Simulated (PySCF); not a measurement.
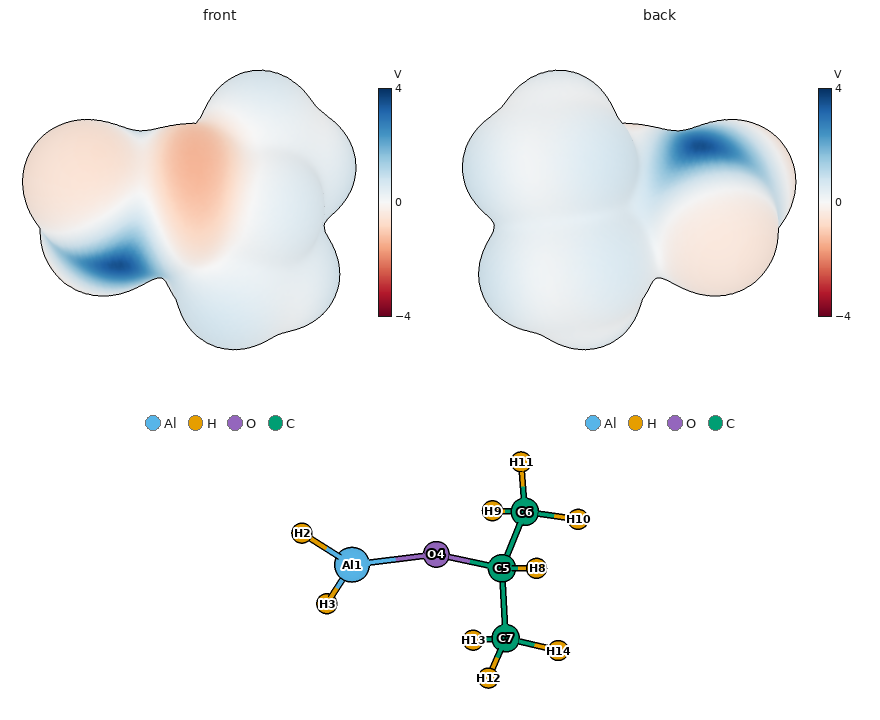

The picture shows: C3H9AlO (AlH2(OiPr)). The molecular electrostatic potential painted on the density surface at 0.002 e/bohr³, seen from the front and from behind; the colour scale runs from red (negative) to blue (positive). The bare structure is drawn below in the same view.

Geometry: PBE0-D3(BJ)/def2-SVP.

Level of theory: CAM-B3LYP/def2-SVPD, SCF density, gas phase in PySCF 2.14.0.

```xyz
14

Al    0.8994    1.8570   -1.2413
H     2.2432    2.3954   -1.8774
H    -0.5092    2.5664   -1.4327
O     1.0518    0.4426   -0.3159
C     0.3405   -0.4810    0.4568
C    -0.2072   -1.5879   -0.4305
C    -0.7538    0.1943    1.2692
H     1.0615   -0.9364    1.1629
H    -0.9505   -1.1814   -1.1361
H    -0.6957   -2.3732    0.1665
H     0.6052   -2.0485   -1.0114
H    -0.3320    0.9963    1.8944
H    -1.5150    0.6375    0.6060
H    -1.2577   -0.5248    1.9328
```

### Which sites attract a positive test charge, and which a negative one?

A positive charge is drawn to the negative regions and a negative charge to the positive ones. The most negative region (about −1.3 V) lies over O4, the most positive (about +3.4 V) over Al1. O4 is a likely acceptor of a hydrogen bond.

### What dipole moment does the calculation give?

Its dipole moment is 1.12 D.

Cost: the TDDFT CAM-B3LYP/def2-SVPD run behind this (14 atoms in its input) took 29 s on one thread of Arm Neoverse V2, with a peak memory of 0.91 GiB. The host was shared with other jobs.
